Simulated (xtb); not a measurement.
Geometry relaxation of C2H7BSn (part 3 of 3)

Continued. System: C2H7BSn. Method: GFN2-xTB (xtb 6.7.1 later snapshot). The geometry comes from this level: GFN2-xTB.

Geometry of the input (Å):
```
B  -1.4077  1.5077  -0.7866
Sn 0.3846  1.3931  0.7079
C  0.9578  -1.1623  1.0376
C  0.1324  -1.2523  -0.0181
H  -2.0623  0.6080  -1.1461
H  -1.7392  2.5640  -1.1650
H  1.5149  1.4778  -0.6592
H  0.6063  -1.3395  2.0402
H  2.0248  -1.1036  0.9104
H  0.5024  -1.2281  -1.0259
H  -0.9141  -1.4650  0.1048
```

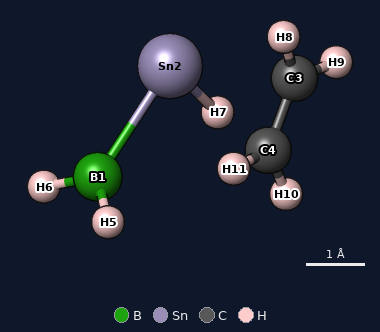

**Figure 1.** The geometry at step 6 of the log (ball-and-stick view, seen at a tilt; atoms are numbered from 1 in the order of the input).

What the program printed, continued
```
          ...................................................
          :                      SETUP                      :
          :.................................................:
          :  # basis functions                  29          :
          :  # atomic orbitals                  28          :
          :  # shells                           16          :
          :  # electrons                        22          :
          :  max. iterations                   250          :
          :  Hamiltonian                  GFN2-xTB          :
          :  restarted?                      false          :
          :  GBSA solvation                  false          :
          :  PC potential                    false          :
          :  electronic temp.          300.0000000     K    :
          :  accuracy                    1.0000000          :
          :  -> integral cutoff          0.2500000E+02      :
          :  -> integral neglect         0.1000000E-07      :
          :  -> SCF convergence          0.1000000E-05 Eh   :
          :  -> wf. convergence          0.1000000E-03 e    :
          :  Broyden damping             0.4000000          :
          :  net charge                          0          :
          :  unpaired electrons                  0          :
          ...................................................

 iter      E             dE          RMSdq      gap      omega  full diag
   1    -11.2559631 -0.112560E+02  0.974E-05    2.32       0.0  T
   2    -11.2559631 -0.285461E-11  0.301E-05    2.32    1000.5  T
   3    -11.2559631 -0.132339E-11  0.414E-05    2.32     727.7  T

   *** convergence criteria satisfied after 3 iterations ***

         #    Occupation            Energy/Eh            Energy/eV
      -------------------------------------------------------------
         1        2.0000           -0.7431521             -20.2222
       ...           ...                  ...                  ...
         5        2.0000           -0.4964062             -13.5079
         6        2.0000           -0.4863329             -13.2338
         7        2.0000           -0.4559261             -12.4064
         8        2.0000           -0.4466358             -12.1536
         9        2.0000           -0.4269674             -11.6184
        10        2.0000           -0.3941598             -10.7256
        11        2.0000           -0.3525707              -9.5939 (HOMO)
        12                         -0.2672563              -7.2724 (LUMO)
        13                         -0.2468461              -6.7170
        14                         -0.2057248              -5.5981
        15                         -0.1444538              -3.9308
        16                         -0.0589983              -1.6054
       ...                                ...                  ...
        28                          0.5199655              14.1490
      -------------------------------------------------------------
                  HL-Gap            0.0853144 Eh            2.3215 eV
             Fermi-level           -0.3099135 Eh           -8.4332 eV

 SCC (total)                   0 d,  0 h,  0 min,  0.002 sec
 SCC setup                      ...        0 min,  0.000 sec (  1.563%)
 Dispersion                     ...        0 min,  0.000 sec (  0.970%)
 classical contributions        ...        0 min,  0.000 sec (  0.283%)
 integral evaluation            ...        0 min,  0.000 sec ( 20.946%)
 iterations                     ...        0 min,  0.001 sec ( 32.876%)
 molecular gradient             ...        0 min,  0.001 sec ( 41.231%)
 printout                       ...        0 min,  0.000 sec (  1.629%)

         :::::::::::::::::::::::::::::::::::::::::::::::::::::
         ::                     SUMMARY                     ::
         :::::::::::::::::::::::::::::::::::::::::::::::::::::
         :: total energy             -11.109255244236 Eh    ::
         :: gradient norm              0.000034713206 Eh/a0 ::
         :: HOMO-LUMO gap              2.321523553833 eV    ::
         ::.................................................::
         :: SCC energy               -11.255956609156 Eh    ::
         :: -> isotropic ES            0.017377412946 Eh    ::
         :: -> anisotropic ES          0.006465744295 Eh    ::
         :: -> anisotropic XC          0.004776904259 Eh    ::
         :: -> dispersion             -0.006682713282 Eh    ::
         :: repulsion energy           0.146701364920 Eh    ::
         :: add. restraining           0.000000000000 Eh    ::
         :: total charge               0.000000000000 e     ::
         :::::::::::::::::::::::::::::::::::::::::::::::::::::

           -------------------------------------------------
          |                Property Printout                |
           -------------------------------------------------

    * Orbital Energies and Occupations

         #    Occupation            Energy/Eh            Energy/eV
      -------------------------------------------------------------
         1        2.0000           -0.7431521             -20.2222
         2        2.0000           -0.6321408             -17.2014
         3        2.0000           -0.5734314             -15.6039
         4        2.0000           -0.5292353             -14.4012
         5        2.0000           -0.4964062             -13.5079
         6        2.0000           -0.4863329             -13.2338
         7        2.0000           -0.4559261             -12.4064
         8        2.0000           -0.4466358             -12.1536
         9        2.0000           -0.4269674             -11.6184
        10        2.0000           -0.3941598             -10.7256
        11        2.0000           -0.3525707              -9.5939 (HOMO)
        12                         -0.2672563              -7.2724 (LUMO)
        13                         -0.2468461              -6.7170
        14                         -0.2057248              -5.5981
        15                         -0.1444538              -3.9308
        16                         -0.0589983              -1.6054
        17                         -0.0378412              -1.0297
        18                         -0.0054057              -0.1471
        19                          0.0287700               0.7829
        20                          0.1790301               4.8717
        21                          0.1933253               5.2606
        22                          0.2045910               5.5672
       ...                                ...                  ...
        28                          0.5199655              14.1490
      -------------------------------------------------------------
                  HL-Gap            0.0853144 Eh            2.3215 eV
             Fermi-level           -0.3099135 Eh           -8.4332 eV

     #   Z          covCN         q      C6AA      α(0)
     1   5          2.777     0.208    18.184     7.131
     2  50          2.654     0.021   402.782    39.749
     3   6          3.342    -0.062    26.798     8.182
     4   6          3.179    -0.063    29.127     8.811
     5   1          0.939    -0.101     5.589     3.696
     6   1          0.939    -0.093     5.317     3.605
     7   1          0.901    -0.109     5.911     3.804
     8   1          0.926     0.042     2.416     2.431
     9   1          0.926     0.053     2.278     2.360
    10   1          0.926     0.056     2.248     2.344
    11   1          0.926     0.047     2.355     2.400

 Mol. C6AA /au·bohr⁶  :       2292.984543
 Mol. C8AA /au·bohr⁸  :     124633.285158
 Mol. α(0) /au        :         84.512502

Wiberg/Mayer (AO) data.
largest (>0.10) Wiberg bond orders for each atom

 ---------------------------------------------------------------------------
     #   Z sym  total        # sym  WBO       # sym  WBO       # sym  WBO
 ---------------------------------------------------------------------------
     1   5      3.047 --     5      0.985     6      0.982     2      0.943
     2  50      2.265 --     1      0.943     7      0.928     4      0.211
                             3      0.201
     3   6      3.987 --     4      1.759     8      0.984     9      0.982
                             2      0.201
     4   6      3.983 --     3      1.759    11      0.987    10      0.986
                             2      0.211
     5   1      0.990 --     1      0.985
     6   1      0.991 --     1      0.982
     7   1      0.988 --     2      0.928
     8   1      0.998 --     3      0.984
     9   1      0.997 --     3      0.982
    10   1      0.997 --     4      0.986
    11   1      0.998 --     4      0.987
 ---------------------------------------------------------------------------

Topologies differ in total number of bonds
Writing topology from bond orders to xtbtopo.mol

molecular dipole:
                 x           y           z       tot (Debye)
 q only:       -0.053      -0.415       0.316
   full:       -0.373      -0.692       0.554       2.444
molecular quadrupole (traceless):
                xx          xy          yy          xz          yz          zz
 q only:       -0.821      -0.973      -0.326      -0.118       1.072       1.148
  q+dip:       -0.058      -2.085      -3.458       0.252       1.167       3.515
   full:       -1.986      -2.635       0.802      -0.919       1.651       1.184

           -------------------------------------------------
          |                Geometry Summary                 |
           -------------------------------------------------

      molecular mass/u    :      160.5981977
   center of mass at/Å    :        0.2739248       0.9480285       0.5394542
  moments of inertia/u·Å² :        0.9051940E+02   0.1731389E+03   0.2492906E+03
rotational constants/cm⁻¹ :        0.1862323E+00   0.9736479E-01   0.6762241E-01

 * 7 selected distances

     #   Z          #   Z                                           value/Å
     3   6          4   6                                         1.3434220 (max)
     1   5          5   1                                         1.1687890
     1   5          6   1                                         1.1697057
     3   6          8   1                                         1.0772218
     3   6          9   1                                         1.0760952
     4   6         10   1                                         1.0739143 (min)
     4   6         11   1                                         1.0747036

 * 3 distinct bonds (by element types)

   Z      Z             #   av. dist./Å        max./Å        min./Å
   1 H    5 B           2     1.1692473     1.1697057     1.1687890
   1 H    6 C           4     1.0754837     1.0772218     1.0739143
   6 C    6 C           1     1.3434220     1.3434220     1.3434220

optimized geometry written to: xtbopt.xyz

           -------------------------------------------------
          | TOTAL ENERGY              -11.109255244236 Eh   |
          | GRADIENT NORM               0.000034713206 Eh/α |
          | HOMO-LUMO GAP               2.321523553833 eV   |
           -------------------------------------------------

------------------------------------------------------------------------
------------------------------------------------------------------------
 total:
 *  cpu-time:     0 d,  0 h,  0 min,  0.045 sec
 * ratio c/w:     0.999 speedup
 SCF:
 *  cpu-time:     0 d,  0 h,  0 min,  0.005 sec
 * ratio c/w:     1.000 speedup
 ANC optimizer:
 *  cpu-time:     0 d,  0 h,  0 min,  0.034 sec
 * ratio c/w:     0.999 speedup
```

Standard error
```
normal termination of xtb
```

Trajectory as extended XYZ (Å, eV, eV/Å), 12 frames, from step=0 to step=11
```
11
Properties=species:S:1:pos:R:3 step=0 energy=-302.29811
B    -1.4077    1.5077   -0.7866
Sn    0.3846    1.3931    0.7079
C     0.9578   -1.1623    1.0376
C     0.1324   -1.2523   -0.0181
H    -2.0623    0.6080   -1.1461
H    -1.7392    2.5640   -1.1650
H     1.5149    1.4778   -0.6592
H     0.6063   -1.3395    2.0402
H     2.0248   -1.1036    0.9104
H     0.5024   -1.2281   -1.0259
H    -0.9141   -1.4650    0.1048
11
Properties=species:S:1:pos:R:3 step=1 energy=-302.29815
B    -1.4073    1.5074   -0.7849
Sn    0.3837    1.3939    0.7115
C     0.9581   -1.1625    1.0374
C     0.1332   -1.2522   -0.0189
H    -2.0621    0.6079   -1.1429
H    -1.7346    2.5629   -1.1684
H     1.5079    1.4758   -0.6615
H     0.6060   -1.3396    2.0400
H     2.0251   -1.1041    0.9110
H     0.5036   -1.2266   -1.0266
H    -0.9136   -1.4630    0.1033
11
Properties=species:S:1:pos:R:3 step=2 energy=-302.29807
B    -1.4106    1.5078   -0.7803
Sn    0.3839    1.3930    0.7104
C     0.9580   -1.1628    1.0377
C     0.1337   -1.2514   -0.0190
H    -2.0626    0.6078   -1.1412
H    -1.7311    2.5622   -1.1725
H     1.5068    1.4767   -0.6627
H     0.6055   -1.3409    2.0400
H     2.0250   -1.1046    0.9119
H     0.5047   -1.2251   -1.0265
H    -0.9131   -1.4626    0.1022
11
Properties=species:S:1:pos:R:3 step=3 energy=-302.29816
B    -1.4076    1.5071   -0.7849
Sn    0.3841    1.3921    0.7091
C     0.9577   -1.1628    1.0381
C     0.1336   -1.2507   -0.0188
H    -2.0656    0.6082   -1.1378
H    -1.7320    2.5623   -1.1714
H     1.5079    1.4784   -0.6624
H     0.6050   -1.3421    2.0400
H     2.0248   -1.1045    0.9124
H     0.5051   -1.2245   -1.0261
H    -0.9129   -1.4635    0.1019
11
Properties=species:S:1:pos:R:3 step=4 energy=-302.29816
B    -1.4080    1.5059   -0.7845
Sn    0.3844    1.3949    0.7106
C     0.9575   -1.1620    1.0373
C     0.1337   -1.2512   -0.0199
H    -2.0679    0.6080   -1.1376
H    -1.7319    2.5614   -1.1709
H     1.5107    1.4754   -0.6605
H     0.6045   -1.3401    2.0394
H     2.0247   -1.1036    0.9121
H     0.5053   -1.2255   -1.0271
H    -0.9130   -1.4633    0.1010
11
Properties=species:S:1:pos:R:3 step=5 energy=-302.29819
B    -1.4083    1.5068   -0.7839
Sn    0.3842    1.3929    0.7103
C     0.9575   -1.1624    1.0375
C     0.1342   -1.2512   -0.0200
H    -2.0682    0.6082   -1.1349
H    -1.7314    2.5614   -1.1731
H     1.5097    1.4760   -0.6612
H     0.6040   -1.3404    2.0394
H     2.0247   -1.1037    0.9127
H     0.5062   -1.2249   -1.0271
H    -0.9127   -1.4629    0.1003
11
Properties=species:S:1:pos:R:3 step=6 energy=-302.29820
B    -1.4085    1.5066   -0.7833
Sn    0.3846    1.3932    0.7095
C     0.9571   -1.1619    1.0378
C     0.1345   -1.2502   -0.0204
H    -2.0697    0.6082   -1.1319
H    -1.7300    2.5610   -1.1747
H     1.5091    1.4765   -0.6619
H     0.6031   -1.3416    2.0392
H     2.0245   -1.1042    0.9136
H     0.5074   -1.2245   -1.0271
H    -0.9121   -1.4631    0.0991
11
Properties=species:S:1:pos:R:3 step=7 energy=-302.29821
B    -1.4087    1.5061   -0.7830
Sn    0.3850    1.3931    0.7092
C     0.9569   -1.1619    1.0378
C     0.1349   -1.2503   -0.0209
H    -2.0717    0.6082   -1.1295
H    -1.7292    2.5604   -1.1753
H     1.5098    1.4761   -0.6620
H     0.6021   -1.3410    2.0390
H     2.0243   -1.1038    0.9144
H     0.5085   -1.2242   -1.0275
H    -0.9119   -1.4627    0.0978
11
Properties=species:S:1:pos:R:3 step=8 energy=-302.29822
B    -1.4092    1.5058   -0.7819
Sn    0.3859    1.3932    0.7090
C     0.9562   -1.1614    1.0378
C     0.1362   -1.2500   -0.0225
H    -2.0759    0.6084   -1.1232
H    -1.7283    2.5593   -1.1774
H     1.5113    1.4744   -0.6625
H     0.5994   -1.3398    2.0384
H     2.0239   -1.1036    0.9163
H     0.5115   -1.2242   -1.0284
H    -0.9110   -1.4620    0.0944
11
Properties=species:S:1:pos:R:3 step=9 energy=-302.29823
B    -1.4098    1.5051   -0.7806
Sn    0.3873    1.3933    0.7079
C     0.9554   -1.1610    1.0380
C     0.1375   -1.2497   -0.0240
H    -2.0802    0.6086   -1.1168
H    -1.7267    2.5583   -1.1792
H     1.5118    1.4736   -0.6638
H     0.5965   -1.3394    2.0379
H     2.0233   -1.1035    0.9188
H     0.5149   -1.2238   -1.0291
H    -0.9099   -1.4613    0.0909
11
Properties=species:S:1:pos:R:3 step=10 energy=-302.29823
B    -1.4106    1.5049   -0.7792
Sn    0.3883    1.3934    0.7067
C     0.9546   -1.1607    1.0384
C     0.1389   -1.2491   -0.0254
H    -2.0843    0.6089   -1.1103
H    -1.7253    2.5574   -1.1810
H     1.5121    1.4726   -0.6656
H     0.5934   -1.3390    2.0375
H     2.0229   -1.1039    0.9214
H     0.5186   -1.2237   -1.0296
H    -0.9087   -1.4608    0.0872
11
Properties=species:S:1:pos:R:3 step=11 energy=-302.29823
B    -1.4110    1.5051   -0.7786
Sn    0.3890    1.3934    0.7062
C     0.9543   -1.1605    1.0386
C     0.1396   -1.2490   -0.0260
H    -2.0858    0.6093   -1.1078
H    -1.7251    2.5572   -1.1818
H     1.5119    1.4722   -0.6666
H     0.5921   -1.3390    2.0373
H     2.0226   -1.1041    0.9227
H     0.5203   -1.2240   -1.0298
H    -0.9081   -1.4607    0.0856
```

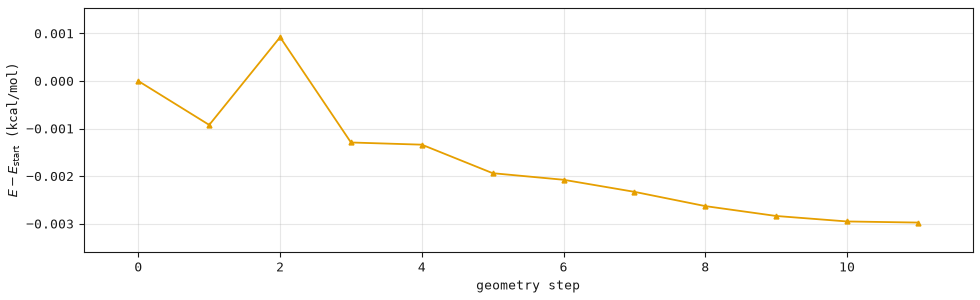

**Figure 2.** Progress of the relaxation, step by step (steps are counted from 0).

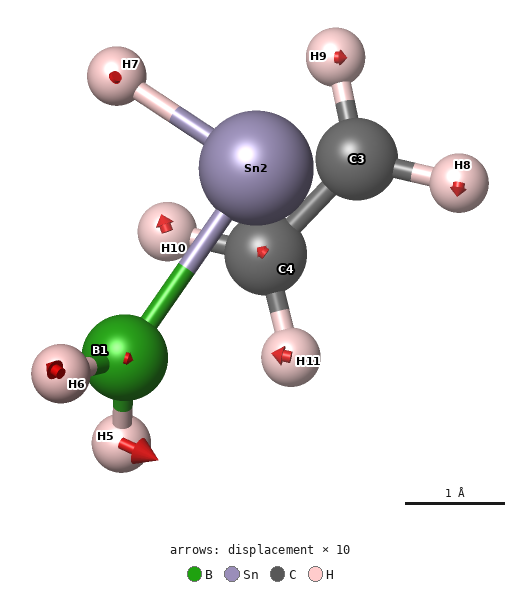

**Figure 3.** The starting structure with the displacements as red arrows, magnified 10 times (ball-and-stick view, seen at a tilt). The two geometries are laid on each other by the best rigid fit. Over 11 geometry steps the energy falls by next to nothing (0.0 kcal/mol). H5 moves most after the best rigid fit: 0.045 Å. Largest moves by element: H 0.045 Å, C 0.011 Å, B 0.009 Å, Sn 0.005 Å. (Atoms are counted from 1 in the order of the input.)

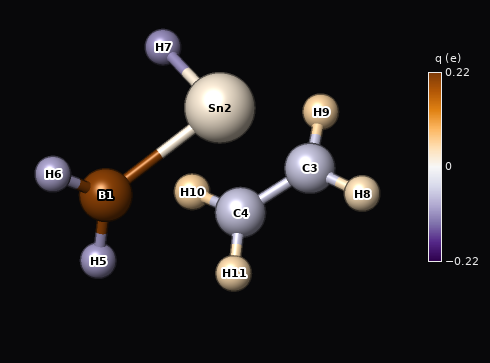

**Figure 4.** Mulliken charges, as the colour of each atom (ball-and-stick view, seen at a tilt; atoms are numbered from 1 in the order of the input). By element: B +0.21, Sn +0.02, C −0.06 and H −0.11 to +0.06 e.

Summary

```json
{"quantity": "outcome", "value": "converged"}
{"quantity": "electrons treated", "value": "22"}
{"quantity": "total energy", "value": "−11.109255 hartree"}
{"quantity": "dispersion energy", "value": "−0.006683 hartree"}
{"quantity": "basis functions", "value": "29"}
{"quantity": "HOMO", "value": "−9.59 eV"}
{"quantity": "LUMO", "value": "−7.27 eV"}
{"quantity": "dipole moment", "value": "2.44 D"}
{"quantity": "peak memory", "value": "0.073 GiB"}
```
